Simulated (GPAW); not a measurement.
**Mg/Cu(110): work function by functional and basis**

How far do functional and basis move the work function of Mg/Cu(110)?

Calculated with GPAW 26.7.0; GPAW, PAW setups; slab in vacuum, relaxation, in the first sound run; inputs show where later runs differ.

### 1. The starting structure

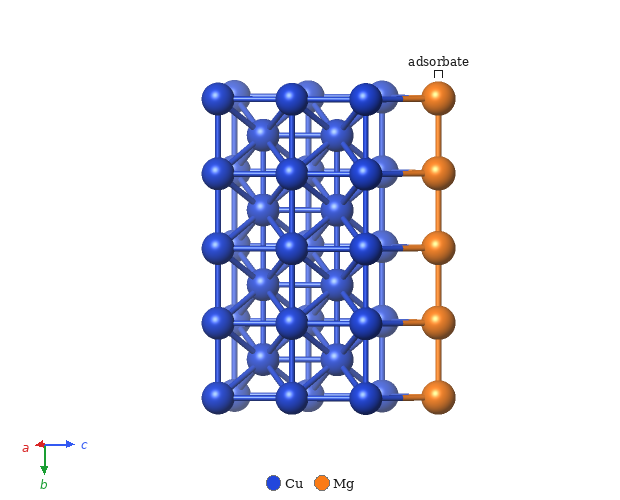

Start, viewed from the side, with the c axis across the page; copper blue, magnesium orange. 1×4×1 cells are drawn. Some periodic images of atoms are drawn too.

The cell holds 6 atoms: 5 Cu and 1 Mg. Cell: a = 3.610 Å, b = 2.553 Å, c = 25.332 Å, α = 90.0°, β = 90.0°, γ = 90.0°. Vacuum lies along c.

Structure file:

```cif
data_structure
_symmetry_space_group_name_H-M 'P 1'
_symmetry_Int_Tables_number 1
_cell_length_a 3.6100
_cell_length_b 2.5527
_cell_length_c 25.3321
_cell_angle_alpha 90.000
_cell_angle_beta 90.000
_cell_angle_gamma 90.000
_cell_volume 233.44
loop_
_atom_site_label
_atom_site_type_symbol
_atom_site_fract_x
_atom_site_fract_y
_atom_site_fract_z
_atom_site_occupancy
Cu1 Cu 0.00000 0.00000 0.35528 1
Cu2 Cu 0.50000 0.50000 0.40566 1
Cu3 Cu 0.00000 0.00000 0.45605 1
Cu4 Cu 0.50000 0.50000 0.50643 1
Cu5 Cu 0.00000 0.00000 0.55681 1
Mg6 Mg 0.50000 0.00000 0.64472 1
```

### 2. Relaxing the atoms

The atoms are relaxed first, since the surface dipole, and with it the work function, follows the positions of the outer layers. The lowest 3 atoms are held at bulk positions and keep their forces.

Contents of run.py:

```python
import json
import numpy as np
from ase import Atoms
from ase.constraints import FixAtoms
from ase.optimize import BFGS
from gpaw import GPAW, PW

slab = Atoms(
    ['Cu', 'Cu', 'Cu', 'Cu', 'Cu', 'Mg'],
    positions=[
        [0.00000, 0.00000, 9.00000],
        [1.80500, 1.27633, 10.27633],
        [0.00000, 0.00000, 11.55266],
        [1.80500, 1.27633, 12.82898],
        [0.00000, 0.00000, 14.10531],
        [1.80500, 0.00000, 16.33215]],
    cell=[[3.61, 0.0, 0.0], [0.0, 2.55266, 0.0], [0.0, 0.0, 25.33215]],
    pbc=[True, True, False])

slab.calc = GPAW(mode=PW(400), xc='PBE', kpts={'size': (9, 12, 1), 'gamma': True},
                 occupations={'name': 'fermi-dirac', 'width': 0.1}, nbands='200%',
                 convergence={'density': 1e-05}, maxiter=200,
                 poissonsolver={'dipolelayer': 'xy'},
                 symmetry={'tolerance': 1e-3, 'extra_ids': [1, 1, 1, 0, 0, 0]}, txt='slab.txt')
result = {}
slab.set_constraint(FixAtoms([0, 1, 2]))
path = []
opt = BFGS(slab, maxstep=0.2)
opt.attach(lambda: path.append((slab.get_potential_energy(), slab.positions.tolist(), slab.get_forces().tolist())))
result['relaxed'] = bool(opt.run(fmax=0.03, steps=40))
result['path'] = path
energy = slab.get_potential_energy()
fermi = slab.calc.get_fermi_level()
v = slab.calc.get_electrostatic_potential().mean((0, 1)) - fermi
n = slab.calc.get_pseudo_density().mean((0, 1))
L = slab.cell[2, 2]
z = np.arange(len(v)) * L / len(v)
low, high = slab.positions[:, 2].min(), slab.positions[:, 2].max()
below, above = np.interp([low - 6.8, high + 6.8], z, v)
slopes = [np.interp(x, z, np.gradient(v, z)) for x in (low - 6.8, high + 6.8)]
eps = np.array([[slab.calc.get_eigenvalues(k, s) for k in range(len(slab.calc.get_ibz_k_points()))]
                for s in range(slab.calc.get_number_of_spins())]) - fermi
top, bottom = eps[eps < 0].max(), eps[eps > 0].min()
dipole = slab.get_dipole_moment()[2]
print(f'energy {energy:.4f} eV, Fermi level {fermi:.4f} eV, dipole {dipole:.5f} e A')
print(f'potential 6.8 A off the faces, from the Fermi level: lower {below:.4f} eV, upper {above:.4f} eV')
print(f'slope of the potential there: lower {slopes[0]:.5f}, upper {slopes[1]:.5f} eV/A')
print(f'nearest levels on the mesh: {top:.4f} and {bottom:.4f} eV')
print('magnetic moment', round(slab.get_magnetic_moment(), 3))
result.update(energy=energy, fermi=fermi, dipole=dipole, below=below, above=above, slopes=slopes, edges=[top, bottom],
              z=z.tolist(), v=v.tolist(), n=n.tolist(), positions=slab.positions.tolist(),
              forces=slab.get_forces(apply_constraint=False).tolist(), moments=slab.get_magnetic_moments().tolist())
json.dump(result, open('result.json', 'w'))
```

Run with:

```
> OMP_NUM_THREADS=1 OPENBLAS_NUM_THREADS=1 python run.py
```

What it wrote:

```text
Step          Energy          fmax
BFGS:    0      -17.295446        0.459424
BFGS:    1      -17.301110        0.451083
BFGS:    2      -17.374027        0.184640
BFGS:    3      -17.375926        0.160048
BFGS:    4      -17.376789        0.157810
BFGS:    5      -17.398250        0.084813
BFGS:    6      -17.401397        0.083604
BFGS:    7      -17.401586        0.065673
BFGS:    8      -17.401890        0.052409
BFGS:    9      -17.402154        0.021083
energy -17.3602 eV, Fermi level -0.2197 eV, dipole 0.02424 e A
potential 6.8 A off the faces, from the Fermi level: lower 4.2943 eV, upper 3.8177 eV
slope of the potential there: lower -0.00011, upper 0.00008 eV/A
nearest levels on the mesh: -0.0078 and 0.0378 eV
magnetic moment 0.0
```

Wall time 38 min (1 thread of Arm Neoverse V2, shared host); peak memory 0.37 GiB.

Step by step:

| step | energy less that of the first step (eV) | largest force (eV/Å) |
| --- | --- | --- |
| 1 | 0.0000 | 0.4594 |
| 2 | -0.0057 | 0.4511 |
| 3 | -0.0795 | 0.1846 |
| 4 | -0.0813 | 0.1600 |
| 5 | -0.0821 | 0.1578 |
| 6 | -0.1034 | 0.0848 |
| 7 | -0.1064 | 0.0836 |
| 8 | -0.1066 | 0.0657 |
| 9 | -0.1069 | 0.0524 |
| 10 | -0.1072 | 0.0211 |

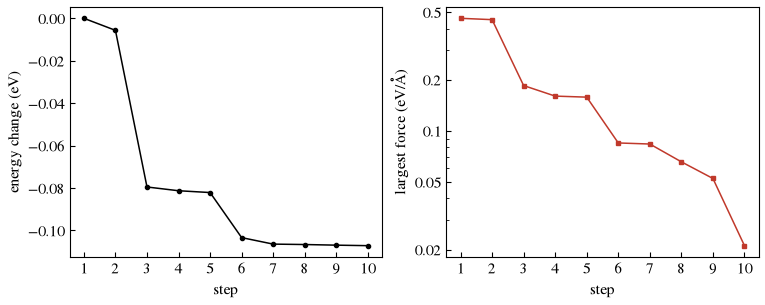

Energy and largest force along the relaxation.

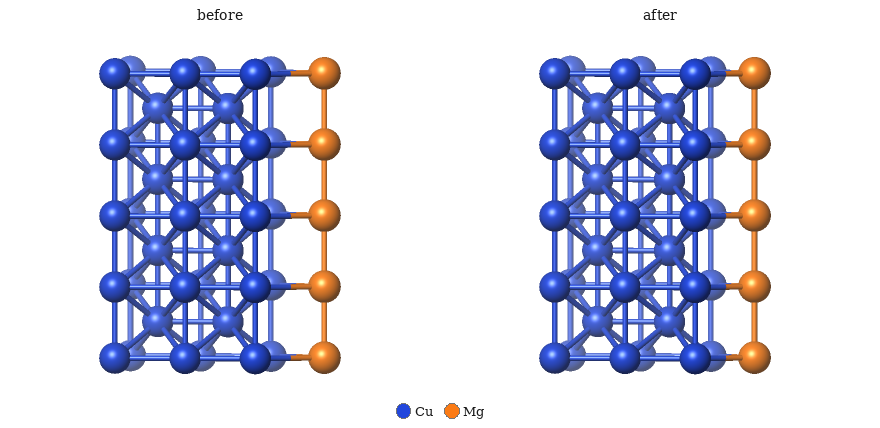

The structure before and after the relaxation, drawn at the same scale.

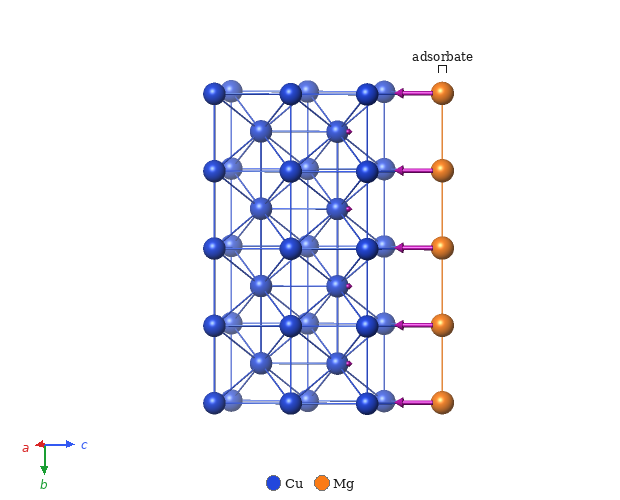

Displacements in the relaxation, exaggerated; the longest in the cell stands for 0.36 Å. 1×4×1 cells are drawn. Some periodic images of atoms are drawn too.

The atoms that moved most (Å):

| atom | dx | dy | dz | length |
| --- | --- | --- | --- | --- |
| Mg6 | 0.000 | 0.000 | -0.360 | 0.360 |
| Cu4 | 0.000 | 0.000 | 0.054 | 0.054 |

Final coordinates:

```xyz
6
Lattice="3.6100 0.0000 0.0000 0.0000 2.5527 0.0000 0.0000 0.0000 25.3321" Properties=species:S:1:pos:R:3
Cu    0.0000    0.0000    9.0000
Cu    1.8050    1.2763   10.2763
Cu    0.0000    0.0000   11.5527
Cu    1.8050    1.2763   12.8831
Cu    0.0000    0.0000   14.1042
Mg    1.8050    0.0000   15.9718
```

Numbers from this step:

```
dipole along the normal                    : 0.02424 e·Å
levels nearest the Fermi level on the mesh : -0.007772, 0.03785 eV from the Fermi level
upper work function                        : 3.818 eV
lower work function                        : 4.294 eV
```

The electrostatic potential energy of an electron (without an applied field's), less the Fermi level, planar mean oscillates, so the rows of the table below give means over windows of 1.32 Å about each position, cut where the curve ends. Its maxima inside the range that stand out by 2 % of the span (Å: eV): 9.6: -5.02, 10.9: -5.30, 12.2: -4.56, 13.5: -5.98, 15.0: -1.01. Its minima: 9.0: -10.4, 10.2: -11.1, 11.5: -11.0, 12.9: -11.2, 14.0: -10.9, 15.9: -9.34.

Electrostatic potential energy of an electron (without an applied field's), less the Fermi level, planar mean against z; means over each step:

| z (Å) | electrostatic potential energy of an electron (without an applied field's), less the Fermi level, planar mean (eV) |
| --- | --- |
| 0.66 | 4.26 |
| 1.98 | 4.29 |
| 3.30 | 4.29 |
| 4.62 | 4.29 |
| 5.94 | 4.28 |
| 7.26 | 3.83 |
| 8.58 | -4.29 |
| 9.90 | -7.99 |
| 11.22 | -8.06 |
| 12.54 | -7.79 |
| 13.86 | -8.15 |
| 15.18 | -3.48 |
| 16.50 | -4.12 |
| 17.82 | 3.03 |
| 19.14 | 3.78 |
| 20.46 | 3.82 |
| 21.78 | 3.82 |
| 23.10 | 3.82 |
| 24.42 | 3.82 |

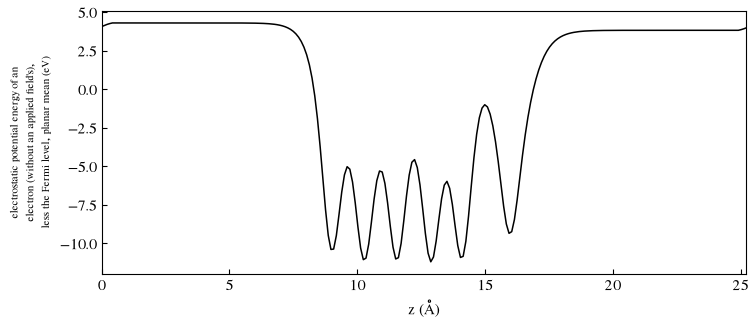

Electrostatic potential energy of an electron (without an applied field's), less the Fermi level, planar mean against z.

The pseudo valence density, planar mean oscillates, so the rows of the table below give means over windows of 1.27 Å about each position, cut where the curve ends. Its maxima inside the range that stand out by 2 % of the span (Å: e/Å³): 9.1: 1.48, 10.3: 1.52, 11.6: 1.53, 12.9: 1.57, 14.1: 1.53, 16.0: 1.44. Its minima: 9.7: 0.476, 11.0: 0.470, 12.2: 0.425, 13.5: 0.499, 15.2: 0.154.

Table of pseudo valence density, planar mean by z; means over each step:

| z (Å) | pseudo valence density, planar mean (e/Å³) |
| --- | --- |
| 4.45 | 1.4e-5 |
| 5.71 | 3.3e-4 |
| 6.98 | 0.00813 |
| 8.26 | 0.350 |
| 9.53 | 0.922 |
| 10.79 | 0.931 |
| 12.06 | 0.885 |
| 13.33 | 0.978 |
| 14.61 | 0.656 |
| 15.88 | 0.754 |
| 17.15 | 0.0629 |
| 18.42 | 0.00574 |
| 19.69 | 3.5e-4 |
| 20.96 | 1.9e-5 |

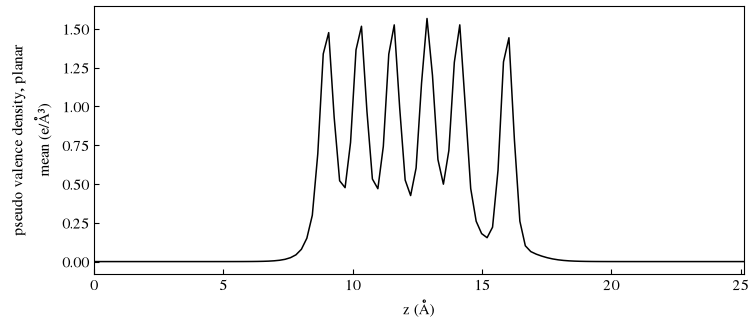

Pseudo valence density, planar mean, plotted against z.

The relaxation lowered the energy of the cell by 0.107 eV (energies extrapolated to zero smearing; the optimiser's log prints free energies). The largest force left on a free atom is 0.021 eV/Å.

### 3. Plane waves, PBE

With the geometry fixed, the planar mean of the potential gives the vacuum level on each side.

This step: GPAW, PAW setups; slab in vacuum (GPAW 26.7.0).

Edit run.py of step 2 so:

```diff
@@ -3,4 +3,2 @@
 from ase import Atoms
-from ase.constraints import FixAtoms
-from ase.optimize import BFGS
 from gpaw import GPAW, PW
@@ -13,5 +11,5 @@
         [0.00000, 0.00000, 11.55266],
-        [1.80500, 1.27633, 12.82898],
-        [0.00000, 0.00000, 14.10531],
-        [1.80500, 0.00000, 16.33215]],
+        [1.80500, 1.27633, 12.88308],
+        [-0.00000, 0.00000, 14.10416],
+        [1.80500, -0.00000, 15.97180]],
     cell=[[3.61, 0.0, 0.0], [0.0, 2.55266, 0.0], [0.0, 0.0, 25.33215]],
@@ -23,10 +21,4 @@
                  poissonsolver={'dipolelayer': 'xy'},
-                 symmetry={'tolerance': 1e-3, 'extra_ids': [1, 1, 1, 0, 0, 0]}, txt='slab.txt')
+                 symmetry={'tolerance': 1e-3}, txt='slab.txt')
 result = {}
-slab.set_constraint(FixAtoms([0, 1, 2]))
-path = []
-opt = BFGS(slab, maxstep=0.2)
-opt.attach(lambda: path.append((slab.get_potential_energy(), slab.positions.tolist(), slab.get_forces().tolist())))
-result['relaxed'] = bool(opt.run(fmax=0.03, steps=40))
-result['path'] = path
 energy = slab.get_potential_energy()
```

What it wrote:

```text
energy -17.3602 eV, Fermi level -0.2197 eV, dipole 0.02422 e A
potential 6.8 A off the faces, from the Fermi level: lower 4.2943 eV, upper 3.8178 eV
slope of the potential there: lower -0.00010, upper 0.00008 eV/A
nearest levels on the mesh: -0.0078 and 0.0378 eV
magnetic moment 0.0
```

Run time: 4.9 min. Hardware: 1 thread; peak memory 0.37 GiB.

Numbers from this step:

- dipole along the normal: 0.02422 e·Å
- levels nearest the Fermi level on the mesh: -0.007766, 0.03785 eV from the Fermi level

The electrostatic potential energy of an electron (without an applied field's), less the Fermi level, planar mean oscillates, so the rows of the table below give means over windows of 1.32 Å about each position, cut where the curve ends. Its maxima inside the range that stand out by 2 % of the span (Å: eV): 9.6: -5.02, 10.9: -5.30, 12.2: -4.56, 13.5: -5.98, 15.0: -1.01. Its minima: 9.0: -10.4, 10.2: -11.1, 11.5: -11.0, 12.9: -11.2, 14.0: -10.9, 15.9: -9.34.

The electrostatic potential energy of an electron (without an applied field's), less the Fermi level, planar mean by z; means over each step:

(Unchanged from step 2.)

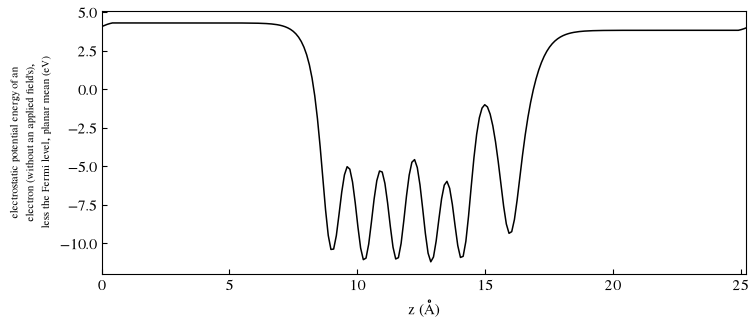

Electrostatic potential energy of an electron (without an applied field's), less the Fermi level, planar mean, plotted against z.

The pseudo valence density, planar mean oscillates, so the rows of the table below give means over windows of 1.27 Å about each position, cut where the curve ends. Its maxima inside the range that stand out by 2 % of the span (Å: e/Å³): 9.1: 1.48, 10.3: 1.52, 11.6: 1.53, 12.9: 1.57, 14.1: 1.53, 16.0: 1.44. Its minima: 9.7: 0.476, 11.0: 0.470, 12.2: 0.425, 13.5: 0.499, 15.2: 0.154.

Table of pseudo valence density, planar mean by z; means over each step:

(Unchanged from step 2.)

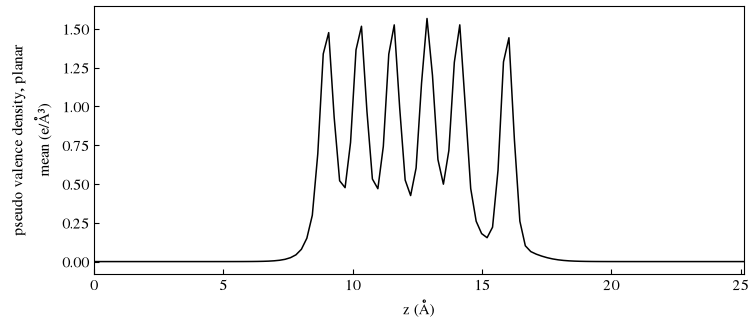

Pseudo valence density, planar mean against z.

Force by atom:

| atom | x (eV/Å) | y (eV/Å) | z (eV/Å) | size |
| --- | --- | --- | --- | --- |
| Cu1 | 0.000 | 0.000 | 0.290 | 0.290 |
| Cu2 | 0.000 | 0.000 | -0.333 | 0.333 |
| Cu3 | 0.000 | 0.000 | 0.060 | 0.060 |
| Cu4 | 0.000 | 0.000 | 0.003 | 0.003 |
| Cu5 | 0.000 | 0.000 | -0.021 | 0.021 |
| Mg6 | 0.000 | 0.000 | 0.000 | 0.000 |

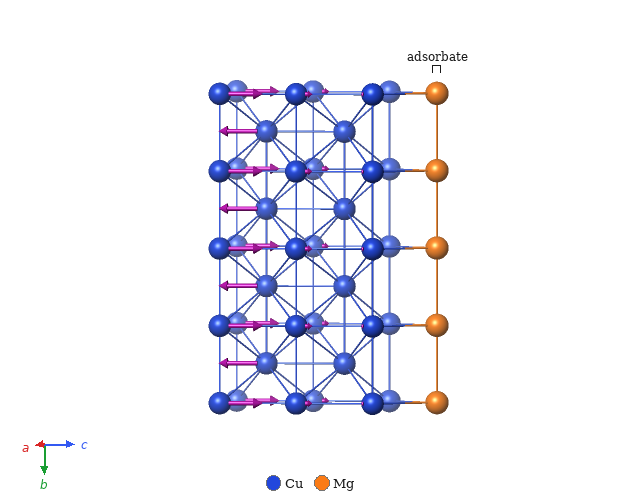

Force as arrows, the longest 0.333 eV/Å. 1×4×1 cells are drawn. Some periodic images of atoms are drawn too.

The potential is flat to 1.0e-4 eV/Å where it is read, so the vacuum is wide enough.

### 4. OptPBE vdW: xc = "optPBE-vdW"

The same geometry under optPBE-vdW, to see how far the functional moves the levels against the vacuum (the van der Waals functionals take revPBE setups).

Edit run.py of step 3 so:

```diff
@@ -17,3 +17,3 @@
 
-slab.calc = GPAW(mode=PW(400), xc='PBE', kpts={'size': (9, 12, 1), 'gamma': True},
+slab.calc = GPAW(mode=PW(400), xc='optPBE-vdW', kpts={'size': (9, 12, 1), 'gamma': True},
                  occupations={'name': 'fermi-dirac', 'width': 0.1}, nbands='200%',
```

What it wrote:

```text
energy -75.5719 eV, Fermi level -0.2908 eV, dipole 0.02707 e A
potential 6.8 A off the faces, from the Fermi level: lower 4.4630 eV, upper 3.9303 eV
slope of the potential there: lower -0.00013, upper 0.00009 eV/A
nearest levels on the mesh: -0.0394 and 0.0284 eV
magnetic moment 0.0
```

Run time: 4.9 min. Hardware: 1 thread; peak memory 0.5 GiB.

This step gave:

```yaml
dipole_along_the_normal: 0.02707 e·Å
levels_nearest_the_fermi_level_on_the_mesh: -0.03936, 0.02844 eV from the Fermi level
upper_work_function: 3.930 eV
lower_work_function: 4.463 eV
```

The electrostatic potential energy of an electron (without an applied field's), less the Fermi level, planar mean oscillates, so the rows of the table below give means over windows of 1.32 Å about each position, cut where the curve ends. Its maxima inside the range that stand out by 2 % of the span (Å: eV): 9.6: -5.08, 10.9: -5.37, 12.2: -4.64, 13.5: -6.02, 15.0: -1.09. Its minima: 9.0: -10.4, 10.2: -11.1, 11.5: -11.0, 12.9: -11.2, 14.0: -10.9, 15.9: -9.36.

Table of electrostatic potential energy of an electron (without an applied field's), less the Fermi level, planar mean by z; means over each step:

| z (Å) | electrostatic potential energy of an electron (without an applied field's), less the Fermi level, planar mean (eV) |
| --- | --- |
| 0.66 | 4.43 |
| 1.98 | 4.46 |
| 3.30 | 4.46 |
| 4.62 | 4.46 |
| 5.94 | 4.44 |
| 7.26 | 3.94 |
| 8.58 | -4.27 |
| 9.90 | -8.03 |
| 11.22 | -8.10 |
| 12.54 | -7.84 |
| 13.86 | -8.18 |
| 15.18 | -3.55 |
| 16.50 | -4.11 |
| 17.82 | 3.09 |
| 19.14 | 3.88 |
| 20.46 | 3.93 |
| 21.78 | 3.93 |
| 23.10 | 3.93 |
| 24.42 | 3.94 |

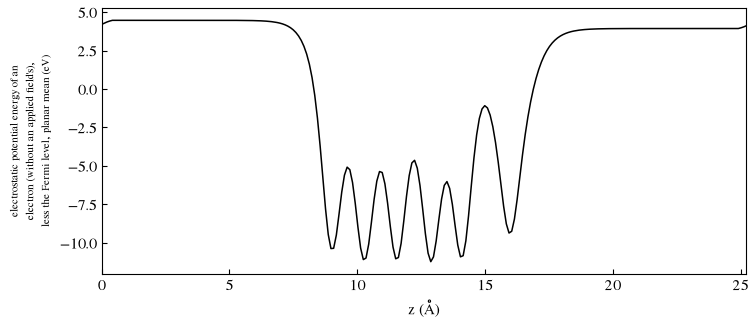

Electrostatic potential energy of an electron (without an applied field's), less the Fermi level, planar mean, plotted against z.

The pseudo valence density, planar mean oscillates, so the rows of the table below give means over windows of 1.27 Å about each position, cut where the curve ends. Its maxima inside the range that stand out by 2 % of the span (Å: e/Å³): 9.1: 1.48, 10.3: 1.52, 11.6: 1.53, 12.9: 1.57, 14.1: 1.53, 16.0: 1.44. Its minima: 9.7: 0.474, 11.0: 0.468, 12.2: 0.424, 13.5: 0.497, 15.2: 0.153.

Pseudo valence density, planar mean against z; means over each step:

| z (Å) | pseudo valence density, planar mean (e/Å³) |
| --- | --- |
| 4.45 | 2.2e-5 |
| 5.71 | 4.2e-4 |
| 6.98 | 0.00847 |
| 8.26 | 0.349 |
| 9.53 | 0.922 |
| 10.79 | 0.931 |
| 12.06 | 0.885 |
| 13.33 | 0.978 |
| 14.61 | 0.657 |
| 15.88 | 0.754 |
| 17.15 | 0.0628 |
| 18.42 | 0.00586 |
| 19.69 | 4.3e-4 |
| 20.96 | 2.9e-5 |

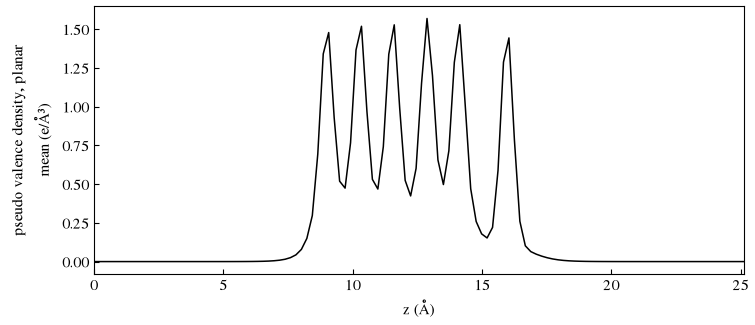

Pseudo valence density, planar mean, plotted against z.

Force by atom:

| atom | x (eV/Å) | y (eV/Å) | z (eV/Å) | size |
| --- | --- | --- | --- | --- |
| Cu1 | 0.000 | 0.000 | -0.066 | 0.066 |
| Cu2 | 0.000 | 0.000 | -0.385 | 0.385 |
| Cu3 | 0.000 | 0.000 | 0.063 | 0.063 |
| Cu4 | 0.000 | 0.000 | 0.039 | 0.039 |
| Cu5 | 0.000 | 0.000 | 0.207 | 0.207 |
| Mg6 | 0.000 | 0.000 | 0.138 | 0.138 |

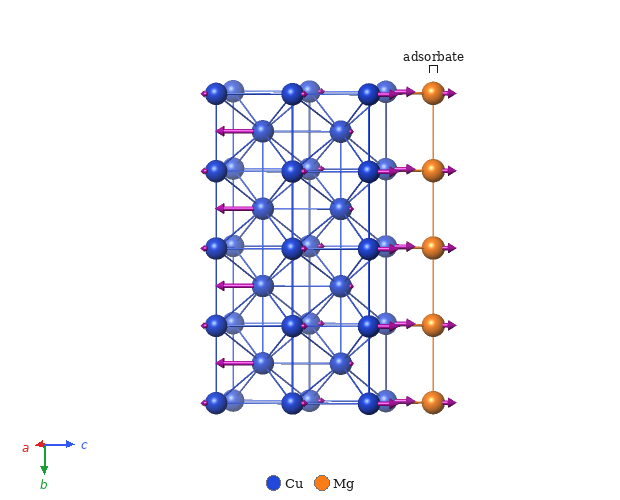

Force as arrows, the longest 0.385 eV/Å. 1×4×1 cells are drawn. Some periodic images of atoms are drawn too.

The upper face's work function is 3.930 eV, against 3.818 eV in the first plane-wave PBE run at this geometry.

[end of part 1 of 2]

[Logs are printed without paths, hosts, clocks, repeated set-up lines and the standing remarks that a program may print on its own settings, such as how far it seeks lower states.]

[Hosts, paths, dates, database ids (printed as entryN), source tags and the programs' standing remarks are cut or masked in the printed files.]
